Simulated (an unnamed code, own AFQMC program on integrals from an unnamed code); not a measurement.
# B₂H₂ (triplet): AFQMC on the coupled-cluster ladder at distance B1–B2 = 1.585 Å, 6-31G, part 2 of 2

unnamed code, Gaussian basis, and an in-house AFQMC program on its integrals; all values are calculated; 6-31G, frozen cores. The steps go on from the part before.

**14. Phaseless AFQMC, CISD trial on UHF**

It reads the integrals that the CCSD(T) run on this determinant wrote.

Started as:

```console
afqmc ham --method phaseless --trial cisd --walkers 4000 --populations 20 --least-time 60 --time-step 0.005 --steps-per-block 50 --equilibration-blocks 28 --max-blocks 4000 --target-error 0.00017 --factor-cut 1e-05 --start spin_pure --seed 450 --release-times 0.24,0.51,0.99,1.62,2.4 --release-step 0.03 --release-every 3 --taylor-order 6
```

Standard output:

```text
orbitals 20  electrons 5 3  factors 137 of 316
reference energy -50.37140452 Eh
CCSD correlation -0.09963283 Eh in 11 cycles, weight of the determinant in the CISD state 0.9155
energy of the start -50.471041 Eh
 block  time / (1/Eh)  mean weight  energy / Eh
     1     0.250  1.0000  -50.470473
     2     0.500  1.0000  -50.470824
     3     0.750  0.9999  -50.471405
     4     1.000  0.9999  -50.471935
     5     1.250  1.0000  -50.472416
     6     1.500  1.0001  -50.472718
     7     1.750  0.9999  -50.472853
     8     2.000  0.9999  -50.473058
     9     2.250  1.0000  -50.473520
    10     2.500  1.0000  -50.473522
    11     2.750  1.0000  -50.473616
    12     3.000  1.0001  -50.473538
    13     3.250  1.0000  -50.473715
    14     3.500  1.0000  -50.473782
    15     3.750  1.0002  -50.473916
    16     4.000  0.9999  -50.473919
    17     4.250  1.0000  -50.474061
    18     4.500  1.0000  -50.474170
    19     4.750  0.9997  -50.474482
    20     5.000  1.0001  -50.474287
    21     5.250  0.9999  -50.474187
    22     5.500  0.9997  -50.473965
    23     5.750  0.9999  -50.474032
    24     6.000  1.0000  -50.474010
    25     6.250  1.0001  -50.474130
    26     6.500  1.0000  -50.474189
    27     6.750  1.0001  -50.474067
    28     7.000  0.9999  -50.474034
    29     7.250  1.0000  -50.474169
    30     7.500  1.0000  -50.474383
    31     7.750  1.0000  -50.474359
    32     8.000  0.9999  -50.474285
    33     8.250  0.9998  -50.474421
    34     8.500  1.0001  -50.474517
    35     8.750  1.0002  -50.474246
    36     9.000  0.9999  -50.474086
    37     9.250  1.0000  -50.474206
    38     9.500  1.0000  -50.474277
    39     9.750  0.9999  -50.474230
    40    10.000  0.9998  -50.474250
    41    10.250  1.0001  -50.474002
    42    10.500  1.0000  -50.474062
    43    10.750  1.0001  -50.474172
    44    11.000  1.0000  -50.474363
    45    11.250  0.9999  -50.474281
    46    11.500  0.9999  -50.474568
    47    11.750  1.0000  -50.474488
    48    12.000  0.9999  -50.474675
    49    12.250  0.9999  -50.474196
    50    12.500  0.9999  -50.474375
    51    12.750  1.0000  -50.473973
    52    13.000  1.0000  -50.474334
    53    13.250  1.0000  -50.474375
    54    13.500  0.9999  -50.474055
    55    13.750  1.0001  -50.474151
    56    14.000  0.9999  -50.474468
    57    14.250  1.0000  -50.474599
    58    14.500  1.0000  -50.474558
    59    14.750  1.0002  -50.474439
    60    15.000  1.0000  -50.474485
    61    15.250  1.0001  -50.474765
    62    15.500  1.0000  -50.474858
    63    15.750  1.0001  -50.474707
    64    16.000  1.0000  -50.474725
    65    16.250  1.0001  -50.474803
    66    16.500  1.0001  -50.474537
    67    16.750  1.0000  -50.475041
    68    17.000  0.9999  -50.474319
    69    17.250  1.0001  -50.474363
    70    17.500  1.0000  -50.474450
    71    17.750  0.9999  -50.474281
    72    18.000  1.0000  -50.474429
    73    18.250  0.9999  -50.474493
    74    18.500  0.9998  -50.474472
    75    18.750  1.0001  -50.474495
    76    19.000  1.0000  -50.474806
    77    19.250  0.9999  -50.475306
    78    19.500  0.9999  -50.474990
error from the spread of 20 populations
released: time / (1/Eh)  energy / Eh  error  mean overlap
  0.24  -50.474402  0.000117  1.0013
  0.51  -50.474581  0.000047  0.9998
  0.99  -50.474600  0.000048  1.0004
  1.62  -50.474594  0.000055  1.0016
  2.40  -50.474681  0.000052  0.9999
energy -50.474438 +/- 0.000042 Eh
```

Hardware: 1 × NVIDIA H100 80GB HBM3 with 2 threads of AMD EPYC 7R13 (Zen 3), shared host.

Energy -1373.4794 ± 0.0011 eV. The run doesn't count as converged. Caveats: constraint bias not in the error; halves of the run differ.

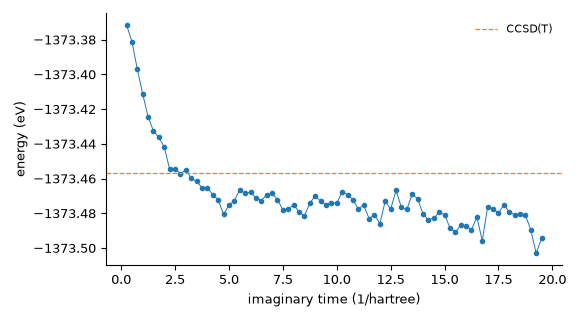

Block energies along the walk.

**15. Phaseless AFQMC, single-determinant trial on UHF**

It reads the integrals that the CCSD(T) run on this determinant wrote.

Started as:

```console
afqmc ham --method phaseless --trial hf --walkers 4000 --populations 20 --least-time 40 --time-step 0.005 --steps-per-block 20 --equilibration-blocks 112 --max-blocks 4000 --target-error 0.0008500000000000001 --factor-cut 1e-05 --start spin_pure --seed 1169 --taylor-order 6
```

Standard output:

```text
orbitals 20  electrons 5 3  factors 137 of 316
reference energy -50.37140452 Eh
CCSD correlation -0.09963283 Eh in 11 cycles, weight of the determinant in the CISD state 0.9155
energy of the start -50.371448 Eh
 block  time / (1/Eh)  mean weight  energy / Eh
     1     0.100  1.0001  -50.386887
     2     0.200  1.0005  -50.399179
     3     0.300  1.0006  -50.409469
     4     0.400  1.0004  -50.418586
     5     0.500  1.0005  -50.425541
     6     0.600  1.0005  -50.431258
     7     0.700  1.0004  -50.436483
     8     0.800  1.0003  -50.440436
     9     0.900  1.0001  -50.443956
    10     1.000  1.0003  -50.446247
    13     1.300  1.0002  -50.454179
    17     1.700  0.9998  -50.459645
    21     2.100  0.9999  -50.465964
    25     2.500  1.0000  -50.468204
    29     2.900  0.9998  -50.470840
    33     3.300  1.0001  -50.470653
    37     3.700  1.0002  -50.471119
    41     4.100  0.9999  -50.470632
    45     4.500  1.0001  -50.472168
    49     4.900  0.9998  -50.473376
    53     5.300  1.0001  -50.473790
    57     5.700  1.0000  -50.472555
    61     6.100  1.0000  -50.471376
    65     6.500  1.0000  -50.472187
    69     6.900  0.9999  -50.472121
    73     7.300  0.9999  -50.470853
    77     7.700  1.0000  -50.473081
    81     8.100  1.0003  -50.474860
    85     8.500  1.0002  -50.472825
    89     8.900  0.9999  -50.472289
    93     9.300  1.0000  -50.472709
    97     9.700  0.9999  -50.473347
   101    10.100  1.0000  -50.473226
   105    10.500  1.0001  -50.471658
   109    10.900  1.0002  -50.472056
   113    11.300  0.9996  -50.471898
   117    11.700  1.0001  -50.470561
   121    12.100  0.9999  -50.473913
   125    12.500  1.0004  -50.471560
   129    12.900  1.0001  -50.474281
   133    13.300  0.9999  -50.475315
   137    13.700  1.0001  -50.475146
   141    14.100  1.0000  -50.473966
   145    14.500  1.0001  -50.474285
   149    14.900  0.9998  -50.476578
   153    15.300  0.9998  -50.474834
   157    15.700  0.9998  -50.476674
   161    16.100  1.0000  -50.477223
   165    16.500  0.9999  -50.475251
   169    16.900  1.0000  -50.474717
   173    17.300  0.9999  -50.472269
   177    17.700  1.0001  -50.474627
   181    18.100  1.0000  -50.473034
   185    18.500  1.0000  -50.473379
   189    18.900  1.0002  -50.473917
error from the spread of 20 populations
energy -50.474164 +/- 0.000573 Eh
```

Hardware: 1 × NVIDIA H100 80GB HBM3 with 2 threads of AMD EPYC 7R13 (Zen 3), shared host.

Energy -1373.4720 ± 0.0156 eV. Caveats: constraint bias not in the error.

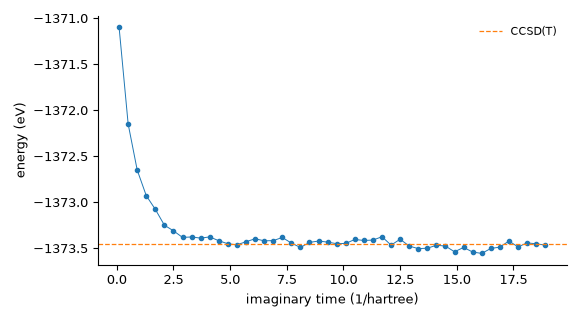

Block energies along the walk.

**16. Free-projection AFQMC, CISD trial on UHF**

It reads the integrals that the CCSD(T) run on this determinant wrote.

Started as:

```console
afqmc ham --method free --trial cisd --walkers 4000 --time-step 0.03 --max-blocks 4000 --target-error 0.00034 --factor-cut 1e-05 --seed 3350 --times 0,0.3,0.6,1.2,1.8,2.4,3.6,4.8,6 --taylor-order 8
```

Standard output:

```text
orbitals 20  electrons 5 3  factors 137 of 316
reference energy -50.37140452 Eh
CCSD correlation -0.09963283 Eh in 11 cycles, weight of the determinant in the CISD state 0.9155
repeat  energy at the last time / Eh  error
    10  -50.474662  0.000062
    20  -50.474704  0.000044
    30  -50.474674  0.000041
time / (1/Eh)  energy / Eh  error  mean overlap
  0.00  -50.471025  0.000012  1.0921
  0.30  -50.472566  0.000017  1.0927
  0.60  -50.473380  0.000016  1.0917
  1.20  -50.474075  0.000018  1.0920
  1.80  -50.474352  0.000023  1.0920
  2.40  -50.474486  0.000020  1.0945
  3.60  -50.474564  0.000030  1.1009
  4.80  -50.474633  0.000045  1.1032
  6.00  -50.474688  0.000042  1.1075
energy -50.474688 +/- 0.000042 Eh
```

Energy -1373.4862 ± 0.0011 eV. Caveats: remainder of the start not in the error.

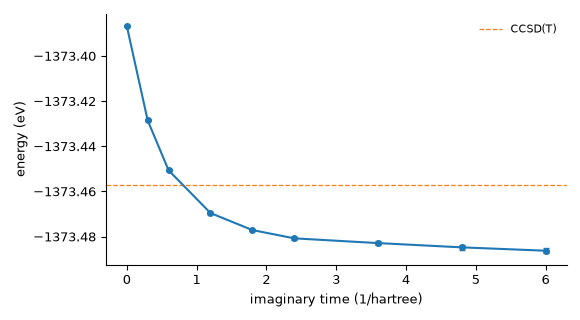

Energy against projection time, with error bars.

**17. Free-projection AFQMC, CISD trial on UHF (settings varied)**

It reads the integrals that the CCSD(T) run on this determinant wrote.

Started as:

```console
afqmc ham --method free --trial cisd --walkers 200 --time-step 0.05 --max-blocks 120 --target-error 0.00068 --factor-cut 1e-05 --seed 115 --times 0.0,0.4,0.8,1.6,2.4 --taylor-order 6
```

Standard output:

```text
orbitals 20  electrons 5 3  factors 137 of 316
reference energy -50.37140452 Eh
CCSD correlation -0.09963283 Eh in 11 cycles, weight of the determinant in the CISD state 0.9155
repeat  energy at the last time / Eh  error
    10  -50.474425  0.000199
    20  -50.474374  0.000153
    30  -50.474609  0.000128
time / (1/Eh)  energy / Eh  error  mean overlap
  0.00  -50.471040  0.000051  1.0919
  0.40  -50.472957  0.000079  1.0938
  0.80  -50.473794  0.000086  1.0886
  1.60  -50.474431  0.000116  1.0880
  2.40  -50.474609  0.000123  1.0841
energy -50.474609 +/- 0.000123 Eh
```

Energy -1373.4841 ± 0.0034 eV. Caveats: remainder of the start not in the error.

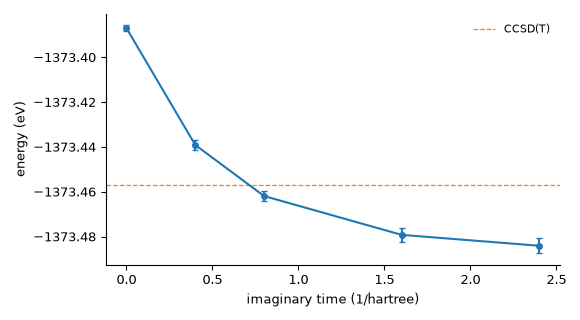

Energy against projection time, with error bars.

**18. Phaseless AFQMC, CISD trial on UHF (settings varied)**

It reads the integrals that the CCSD(T) run on this determinant wrote.

Started as:

```console
afqmc ham --method phaseless --trial cisd --walkers 40 --populations 1 --least-time 40 --time-step 0.005 --steps-per-block 25 --equilibration-blocks 80 --max-blocks 480 --target-error 0.00068 --factor-cut 1e-05 --start spin_pure --seed 6645 --taylor-order 6
```

Standard output:

```text
orbitals 20  electrons 5 3  factors 137 of 316
reference energy -50.37140452 Eh
CCSD correlation -0.09963283 Eh in 11 cycles, weight of the determinant in the CISD state 0.9155
energy of the start -50.471041 Eh
 block  time / (1/Eh)  mean weight  energy / Eh
     1     0.125  0.9996  -50.470501
     2     0.250  0.9996  -50.470452
     3     0.375  0.9990  -50.470792
     4     0.500  1.0000  -50.470785
     5     0.625  0.9984  -50.470835
     6     0.750  1.0012  -50.471062
     7     0.875  0.9977  -50.470847
     8     1.000  0.9993  -50.470833
     9     1.125  0.9995  -50.471895
    10     1.250  0.9999  -50.471582
    11     1.375  1.0003  -50.472011
    21     2.625  1.0001  -50.473747
    31     3.875  0.9989  -50.475090
    41     5.125  0.9996  -50.474456
    51     6.375  0.9993  -50.472209
    61     7.625  0.9989  -50.474284
    71     8.875  1.0000  -50.471002
    81    10.125  1.0012  -50.472415
    91    11.375  1.0006  -50.472595
   101    12.625  0.9992  -50.473495
   111    13.875  0.9991  -50.479236
   121    15.125  0.9991  -50.473286
   131    16.375  1.0013  -50.475353
   141    17.625  1.0002  -50.472491
   151    18.875  1.0008  -50.474723
   161    20.125  1.0001  -50.472277
   171    21.375  1.0012  -50.473443
   181    22.625  1.0004  -50.472512
   191    23.875  0.9993  -50.478100
   201    25.125  1.0000  -50.477076
   211    26.375  1.0003  -50.474340
   221    27.625  0.9994  -50.473002
   231    28.875  0.9991  -50.478927
   241    30.125  1.0006  -50.484637
   251    31.375  1.0001  -50.472918
   261    32.625  0.9993  -50.475662
   271    33.875  1.0001  -50.472547
   281    35.125  1.0023  -50.474893
   291    36.375  0.9995  -50.473391
   301    37.625  1.0003  -50.474219
   311    38.875  1.0021  -50.474711
   321    40.125  1.0006  -50.474537
   331    41.375  1.0019  -50.472123
   341    42.625  1.0011  -50.475389
   351    43.875  1.0009  -50.475882
   361    45.125  1.0002  -50.473862
   371    46.375  0.9980  -50.480899
   381    47.625  0.9992  -50.477801
   391    48.875  0.9998  -50.475159
blocks merged  error / Eh  count
     1  0.000131  320
     2  0.000176  160
     4  0.000229  80
     8  0.000287  40
    16  0.000260  20
    32  0.000256  10
energy -50.474739 +/- 0.000287 Eh
```

Energy -1373.4876 ± 0.0078 eV. Caveats: constraint bias not in the error.

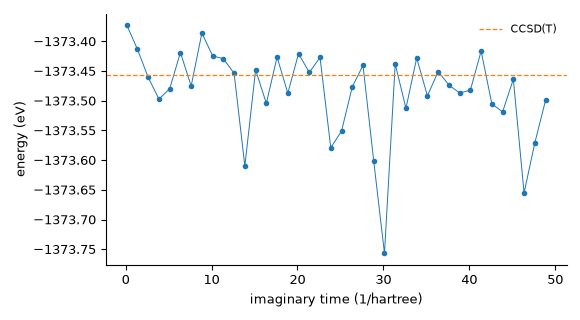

Block energies along the walk.

**19. All levels side by side**

The full CI on restricted orbitals is not used as the yardstick for these unrestricted rows.

On the UHF determinant, counted from CCSDTQ (a yardstick, not exact):

```
                                                              level  energy (eV)  from CCSDTQ (kJ/mol)  statistical error (kJ/mol)
                                                                 HF   -1370.6757                +271.1                                   
                                                                MP2   -1372.6917                 +76.6                                   
                                                               CCSD   -1373.3869                  +9.6                                   
                                                            CCSD(T)   -1373.4570                  +2.8                                   
                                                           CCSDT(Q)   -1373.4854                   0.0                                   
                                                             CCSDTQ   -1373.4859                   0.0                                   
Phaseless AFQMC, single-determinant trial, step 0.005, 4000 walkers   -1373.4720                  +1.3                         1.5
         Free-projection AFQMC, CISD trial, step 0.03, 4000 walkers   -1373.4862                   0.0                         0.1
          Free-projection AFQMC, CISD trial, step 0.05, 200 walkers   -1373.4841                  +0.2                         0.3
                Phaseless AFQMC, CISD trial, step 0.005, 40 walkers   -1373.4876                  -0.2                         0.8
```

The functionals' totals stand on their own zeros and serve differences with other points: PBE -1377.394 eV; r2SCAN -1378.955 eV; PBE0 -1377.798 eV; B3LYP -1380.126 eV; wB97M-V -1378.758 eV; B2PLYP -1377.530 eV.

**20. Outcome**

This closing draws on all 2 parts.

| quantity | value |
| --- | --- |
| CCSD(T) on UHF from CCSDTQ | +2.8 kJ/mol |
| Phaseless AFQMC, single-determinant trial on UHF from CCSDTQ | +1.3 ± 1.5 kJ/mol |
| Free-projection AFQMC, CISD trial on UHF from CCSDTQ | 0.0 ± 0.1 kJ/mol |

**Reading.** Free projection has no constraint; at the last time it gives 0.0 ± 0.1 kJ/mol, and from a start that isn't spin pure other spins can mix in. Error bars are statistical and leave out the constraint, the time step and what remains of the start.
